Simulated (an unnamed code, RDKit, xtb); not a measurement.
# C5H6N2O: ranking a sample of isomers, part 2 of 2

Which of a sample of isomers of C5H6N2O is the most stable in the gas at 298.15 K, and what are its properties? The sample is small against all isomers, and the most stable one of this formula need not be in it.

xtb, the unnamed code and PySCF; isolated molecules. Earlier steps stand in the parts before.

### Step 6. Ranking at r2SCAN-D4/def2-SVP

| label | spin | r2SCAN-D4/def2-SVP (kcal/mol) | r2SCAN-D4/def2-SVP, relaxed (kcal/mol) | time |
| --- | --- | --- | --- | --- |
| c717b | singlet | 0.0 | 0.0 | 13 s |
| c782a | singlet | 13.7 | 14.1 | 13 s |
| c049a | singlet | 14.1 | 14.2 | 13 s |
| c566b | singlet | 16.6 | 16.9 | 17 s |
| c403a | singlet | 17.1 | 17.6 | 13 s |

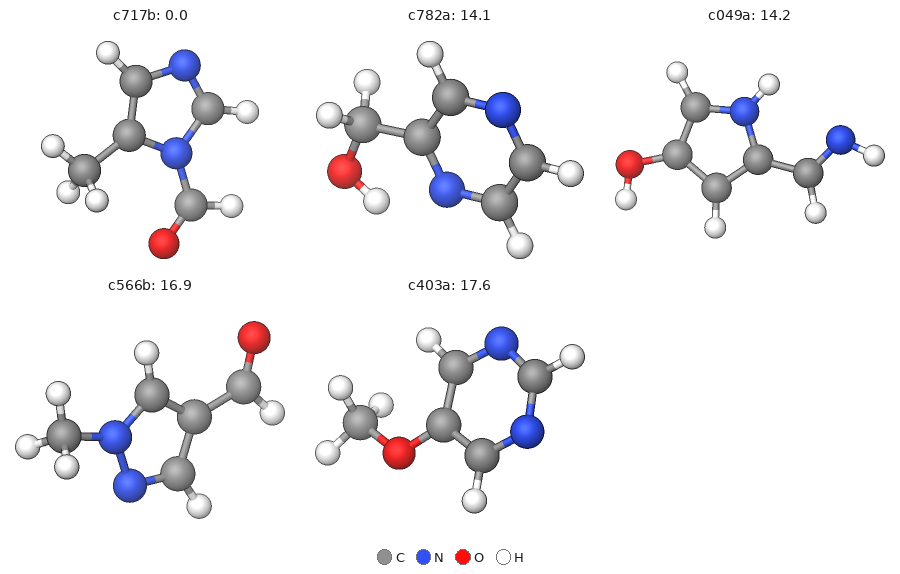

The relaxed structures, with energies at r2SCAN-D4/def2-SVP in kcal/mol.

### Step 7. Vibrations and thermal terms

The lowest few in one piece go on as finalists (c566b, c403a drop out). In this search the thermal terms come from GFN2-xTB at its own nearest minimum. The first, c717b:

start.xyz

```xyz
14
c717b
C     -0.926667     2.532879     1.027960
C      0.148457     1.554356     1.332446
C      1.467206     1.493126     0.949874
C      1.205790    -0.234000     2.179198
C     -1.173391    -0.016896     2.798640
N      2.107399     0.386166     1.478616
N     -0.023700     0.420540     2.139571
O     -2.236990     0.544733     2.766772
H     -0.518581     3.320224     0.378862
H     -1.779921     2.060412     0.516763
H     -1.328265     2.999869     1.940686
H      1.994937     2.202008     0.310563
H      1.338481    -1.156395     2.748409
H     -0.980010    -0.960720     3.363528
```

Started as:

```console
$ xtb start.xyz --gfn 2 --ohess tight
```

Standard output, cut to the lines that bear on the results:

```text
* xtb version 6.7.1
[...]
          :  # basis functions                  38          :
[...]
          :  # electrons                        42          :
[...]
          :  Hamiltonian                  GFN2-xTB          :
[...]
          :  net charge                          0          :
          :  unpaired electrons                  0          :
[...]
   *** convergence criteria satisfied after 12 iterations ***
[...]
   *** GEOMETRY OPTIMIZATION CONVERGED AFTER 8 ITERATIONS ***
[...]
   *** convergence criteria satisfied after 3 iterations ***
[...]
         ::                     SUMMARY                     ::
         :::::::::::::::::::::::::::::::::::::::::::::::::::::
         :: total energy             -23.676554684920 Eh    ::
         :: gradient norm              0.000049870956 Eh/a0 ::
         :: HOMO-LUMO gap              2.942141677703 eV    ::
         ::.................................................::
         :: SCC energy               -23.994931809212 Eh    ::
         :: -> isotropic ES            0.032583484514 Eh    ::
         :: -> anisotropic ES          0.004260072970 Eh    ::
         :: -> anisotropic XC          0.013034907084 Eh    ::
         :: -> dispersion             -0.010351285348 Eh    ::
         :: repulsion energy           0.318377124292 Eh    ::
         :: add. restraining           0.000000000000 Eh    ::
         :: total charge               0.000000000000 e     ::
         :::::::::::::::::::::::::::::::::::::::::::::::::::::
[...]
        21        2.0000           -0.3997942             -10.8790 (HOMO)
        22                         -0.2916726              -7.9368 (LUMO)
[...]
molecular dipole:
                 x           y           z       tot (Debye)
 q only:        0.135       0.092      -0.104
   full:       -0.129      -0.049       0.074       0.397
molecular quadrupole (traceless):
[...]
          | TOTAL ENERGY              -23.676554684921 Eh   |
          | TOTAL ENTHALPY            -23.563100442833 Eh   |
          | TOTAL FREE ENERGY         -23.602948902420 Eh   |
          | GRADIENT NORM               0.000049844289 Eh/α |
[...]
```

### Step 8. Thermal terms of the finalists

As xtb prints them, at 298.15 K, with its own treatment of low modes:

| label | SMILES | spin | lowest mode (cm⁻¹) | zero-point (kcal/mol) | G − E (kcal/mol) |
| --- | --- | --- | --- | --- | --- |
| c717b | Cc1cncn1C=O | singlet | 105 | 66.0 | 46.2 |
| c782a | OCc1cnccn1 | singlet | 21 | 65.4 | 45.5 |
| c049a | N=Cc1cc(O)c[nH]1 | singlet | 109 | 66.0 | 46.4 |

### Step 9. Energies at the top level

Each finalist gets a single point at CCSD(T)/def2-SVP + MP2/def2-TZVPP - MP2/def2-SVP.

c717b, CCSD(T)/def2-SVP:

input.yaml

```yaml
crystal:
  periodic: [false, false, false]
  atoms:
    - {symbol: C, position_ang: [-0.926667, 2.532879, 1.027960]}
    - {symbol: C, position_ang: [0.148457, 1.554356, 1.332446]}
    - {symbol: C, position_ang: [1.467206, 1.493126, 0.949874]}
    - {symbol: C, position_ang: [1.205790, -0.234000, 2.179198]}
    - {symbol: C, position_ang: [-1.173391, -0.016896, 2.798640]}
    - {symbol: N, position_ang: [2.107399, 0.386166, 1.478616]}
    - {symbol: N, position_ang: [-0.023700, 0.420540, 2.139571]}
    - {symbol: O, position_ang: [-2.236990, 0.544733, 2.766772]}
    - {symbol: H, position_ang: [-0.518581, 3.320224, 0.378862]}
    - {symbol: H, position_ang: [-1.779921, 2.060412, 0.516763]}
    - {symbol: H, position_ang: [-1.328265, 2.999869, 1.940686]}
    - {symbol: H, position_ang: [1.994937, 2.202008, 0.310563]}
    - {symbol: H, position_ang: [1.338481, -1.156395, 2.748409]}
    - {symbol: H, position_ang: [-0.980010, -0.960720, 3.363528]}
basis:
  gaussian:
    orbitals: def2-SVP
correlation:
  method: ccsd_t
  frozen_orbitals: {O: 1, H: 0, "N": 1, C: 1}
```

Started as:

```console
$ dft run input.yaml --threads 4 --pin off --max-ram 7830MiB --events-out events.jsonl --progress --plain --runs-dir runs
```

Standard output, cut to the lines that bear on the results:

```text
Warning: RAYON_NUM_THREADS=4 ignored (pool sized by the plan → 4); use --threads N
Functional definition: HF
  name "HF"
[...]
1459 factors; integrals over basis functions are off by at most 1.3e-3 eV
[...]
mean field -10239.76635521 eV, -376.3044727909 hartree, gradient 1.7e-6 eV, S^2 0.000000; 0 other end points of the search recorded, 0 dependent functions left out; unrestricted orbitals would lower it
8 core orbitals not correlated: weight in the atoms' cores, before any rotation towards them, 1.000 or more for the frozen orbitals, at most 0.000 for the correlated occupied ones
reference -10239.76635521 eV, -376.3044727909 hartree; 21, 21 occupied and 113, 113 virtual orbitals, 1459 factors
second order -31.63161484 eV of doubles, -0.00000000 eV of singles
cycle   1  -31.56491712 eV  change    6.7e-2 eV  update   1.5e-1
[...]
cycle  10  -32.70381526 eV  change   -2.1e-5 eV  update   2.5e-5
perturbative correction -1.30842041 eV, -0.0480835630 hartree
Total energy: -10273.77859087 eV, -377.5543993972 hartree
```

Run time: 31 s. Hardware: 4 threads of Arm Neoverse V1, shared host; peak memory 1.3 GiB.

### Step 10. c717b at MP2/def2-TZVPP

Changes to input.yaml since step 9:

```diff
@@ -8,3 +8,3 @@
     - {symbol: C, position_ang: [-1.173391, -0.016896, 2.798640]}
-    - {symbol: N, position_ang: [2.107399, 0.386166, 1.478616]}
+    - {symbol: "N", position_ang: [2.107399, 0.386166, 1.478616]}
     - {symbol: N, position_ang: [-0.023700, 0.420540, 2.139571]}
@@ -19,5 +19,5 @@
   gaussian:
-    orbitals: def2-SVP
+    orbitals: def2-TZVPP
 correlation:
-  method: ccsd_t
+  method: mp2
   frozen_orbitals: {O: 1, H: 0, "N": 1, C: 1}
```

Started as:

```console
$ dft run input.yaml --threads 4 --pin off --max-ram 7830MiB --events-out events.jsonl --progress --plain --runs-dir runs
```

Standard output:

```text
Warning: RAYON_NUM_THREADS=4 ignored (pool sized by the plan → 4); use --threads N
Functional definition: HF
  name "HF"
  exchange = exact_x
  correlation = 0
2037 factors; integrals over basis functions are off by at most 8.5e-4 eV
mean field evaluation 1: about -10244.7512 eV, gradient 5.0e1 eV
mean field evaluation 2: about -10245.2368 eV, gradient 5.1e1 eV
mean field evaluation 4: about -10251.1959 eV, gradient 7.2e0 eV
mean field evaluation 8: about -10251.3628 eV, gradient 6.4e-1 eV
mean field evaluation 16: about -10251.3655 eV, gradient 4.1e-6 eV
mean field -10251.36549240 eV, -376.7307332205 hartree, gradient 4.1e-6 eV, S^2 0.000000; 0 other end points of the search recorded, 0 dependent functions left out; unrestricted orbitals would lower it
8 core orbitals not correlated: weight in the atoms' cores, before any rotation towards them, 1.000 or more for the frozen orbitals, at most 0.000 for the correlated occupied ones
reference -10251.36549240 eV, -376.7307332205 hartree; 21, 21 occupied and 303, 303 virtual orbitals, 2037 factors
second order -38.81490591 eV of doubles, -0.00000000 eV of singles
Total energy: -10290.18039831 eV, -378.1571547030 hartree
```

Run time: 9.3 s. Hardware: 4 threads of Arm Neoverse V1, shared host; peak memory 1.2 GiB.

### Step 11. c782a at CCSD(T)/def2-SVP

input.yaml

```yaml
crystal:
  periodic: [false, false, false]
  atoms:
    - {symbol: C, position_ang: [-0.669543, 2.593478, 0.652505]}
    - {symbol: C, position_ang: [-0.067176, 1.477904, 1.474090]}
    - {symbol: C, position_ang: [1.263251, 1.474955, 1.929771]}
    - {symbol: C, position_ang: [0.931510, -0.539881, 2.926702]}
    - {symbol: C, position_ang: [-0.390747, -0.548111, 2.479989]}
    - {symbol: "N", position_ang: [1.761032, 0.474533, 2.650931]}
    - {symbol: N, position_ang: [-0.885299, 0.461365, 1.755037]}
    - {symbol: O, position_ang: [-2.001719, 2.348549, 0.342749]}
    - {symbol: H, position_ang: [-2.197025, 1.481206, 0.749893]}
    - {symbol: H, position_ang: [-0.055874, 2.716772, -0.266356]}
    - {symbol: H, position_ang: [-0.554115, 3.543007, 1.218736]}
    - {symbol: H, position_ang: [1.934909, 2.312744, 1.697650]}
    - {symbol: H, position_ang: [1.331028, -1.370502, 3.520682]}
    - {symbol: H, position_ang: [-1.064781, -1.381932, 2.709484]}
basis:
  gaussian: {orbitals: def2-SVP}
correlation: {method: ccsd_t, frozen_orbitals: {O: 1, H: 0, "N": 1, C: 1}}
```

Started as:

```console
$ dft run input.yaml --threads 4 --pin off --max-ram 7830MiB --events-out events.jsonl --progress --plain --runs-dir runs
```

Standard output, cut to the lines that bear on the results:

```text
Warning: RAYON_NUM_THREADS=4 ignored (pool sized by the plan → 4); use --threads N
Functional definition: HF
  name "HF"
[...]
1458 factors; integrals over basis functions are off by at most 1.4e-3 eV
[...]
mean field -10239.20771068 eV, -376.2839429831 hartree, gradient 1.6e-6 eV, S^2 0.000000; 0 other end points of the search recorded, 0 dependent functions left out; unrestricted orbitals would lower it
8 core orbitals not correlated: weight in the atoms' cores, before any rotation towards them, 1.000 or more for the frozen orbitals, at most 0.000 for the correlated occupied ones
reference -10239.20771068 eV, -376.2839429831 hartree; 21, 21 occupied and 113, 113 virtual orbitals, 1458 factors
second order -31.54773255 eV of doubles, -0.00000000 eV of singles
cycle   1  -31.49726015 eV  change    5.0e-2 eV  update   1.4e-1
[...]
cycle  10  -32.60414791 eV  change   -2.5e-5 eV  update   3.1e-5
perturbative correction -1.32050945 eV, -0.0485278272 hartree
Total energy: -10273.13236803 eV, -377.5306511460 hartree
```

Wall time 31 s (4 threads of Arm Neoverse V1, shared host); peak memory 1.3 GiB.

For c717b, c782a, c049a the log finds that unrestricted Hartree-Fock orbitals lie lower, a sign to watch the closed-shell reference there.

### Step 12. The ranking

Energies in kcal/mol from c717b; G adds the thermal terms to the CCSD(T)/def2-SVP + MP2/def2-TZVPP - MP2/def2-SVP energy. The columns left of the relaxed level are at the tight-binding geometries.

| label | SMILES | spin | GFN2-xTB | HF/STO-3G | r2SCAN-D4/def2-SVP | r2SCAN-D4/def2-SVP, relaxed | HF/def2-SVP | MP2/def2-SVP | CCSD(T)/def2-SVP + MP2/def2-TZVPP - MP2/def2-SVP | G | share at equilibrium | T1 |
| --- | --- | --- | --- | --- | --- | --- | --- | --- | --- | --- | --- | --- |
| c717b | Cc1cncn1C=O | singlet | 0.0 | 0.0 | 0.0 | 0.0 | 0.0 | 0.0 | 0.0 | 0.0 | 100.0 % | 0.014 |
| c782a | OCc1cnccn1 | singlet | 19.4 | 8.5 | 13.7 | 14.1 | 12.9 | 14.8 | 9.9 | 9.2 | < 0.1 % | 0.011 |
| c049a | N=Cc1cc(O)c[nH]1 | singlet | 21.7 | 30.0 | 14.1 | 14.2 | 20.3 | 17.3 | 13.8 | 14.0 | < 0.1 % | 0.012 |

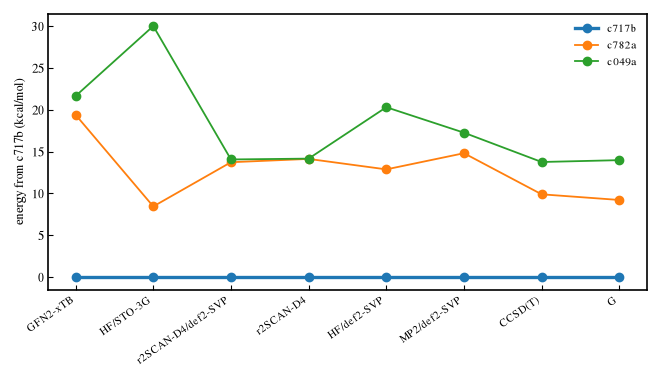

The finalists at each level, measured from c717b.

Lowest found: c717b, `Cc1cncn1C=O`, a singlet. Bond lengths: C1–C2 1.485 Å, C2–C3 1.374 Å, C3–N6 1.384 Å, C4–N6 1.299 Å, C2–N7 1.402 Å, C4–N7 1.393 Å, C5–N7 1.396 Å, C5–O8 1.203 Å, C1–H9 1.099 Å, C1–H10 1.101 Å, C1–H11 1.101 Å, C3–H12 1.091 Å, C4–H13 1.092 Å, C5–H14 1.117 Å. Some angles: C1–C2–C3 131.8°, C1–C2–N7 124.2°, C3–C2–N7 104.0°, C2–C3–N6 111.9°, C3–N6–C4 105.5°, N6–C4–N7 111.9°, C2–N7–C4 106.7°, C2–N7–C5 128.8°, C4–N7–C5 124.5°, N7–C5–O8 124.7°.

```xyz
14

C    -0.9267    2.5329    1.0280
C     0.1485    1.5544    1.3324
C     1.4672    1.4931    0.9499
C     1.2058   -0.2340    2.1792
C    -1.1734   -0.0169    2.7986
N     2.1074    0.3862    1.4786
N    -0.0237    0.4205    2.1396
O    -2.2370    0.5447    2.7668
H    -0.5186    3.3202    0.3789
H    -1.7799    2.0604    0.5168
H    -1.3283    2.9999    1.9407
H     1.9949    2.2020    0.3106
H     1.3385   -1.1564    2.7484
H    -0.9800   -0.9607    3.3635
```

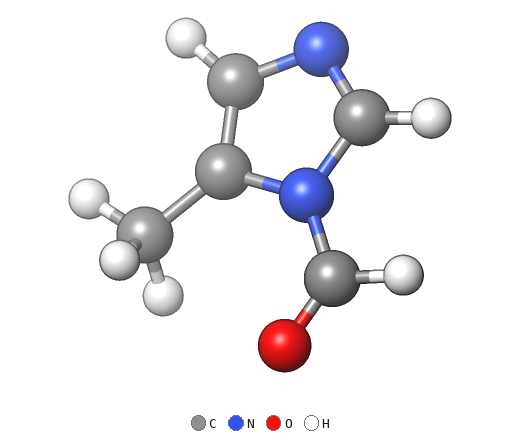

The lowest structure found, seen from a chosen angle (carbon grey, nitrogen blue, oxygen red, hydrogen white).

### Step 13. Outcome

What follows sums up all 2 parts.

| quantity | value |
| --- | --- |
| lowest structure found | Cc1cncn1C=O, singlet |
| next finalist | OCc1cnccn1, singlet, 9.2 kcal/mol higher in G |
| share at equilibrium, among the finalists | 100.0 % |
| funnel | 35 starts, 33 minima at GFN2-xTB, 12 screening runs, 5 relaxed, 3 ranked |

What this shows: The lowest structure found is `Cc1cncn1C=O`. Among the finalists first place is clear (9.2 kcal/mol); structures outside the list aren't covered. GFN2-xTB, HF/STO-3G, r2SCAN-D4/def2-SVP, r2SCAN-D4/def2-SVP, relaxed, HF/def2-SVP and MP2/def2-SVP already put its bonding pattern lowest among the structures in one piece. One minimum inside the window was never screened. Lowest found is not proven lowest: the search is finite, and each finalist counts with one conformer. Patterns outside the rules of the enumeration were met only by chance. The lowest isomer need not be the one that is made and kept in a bottle, which depends on barriers.
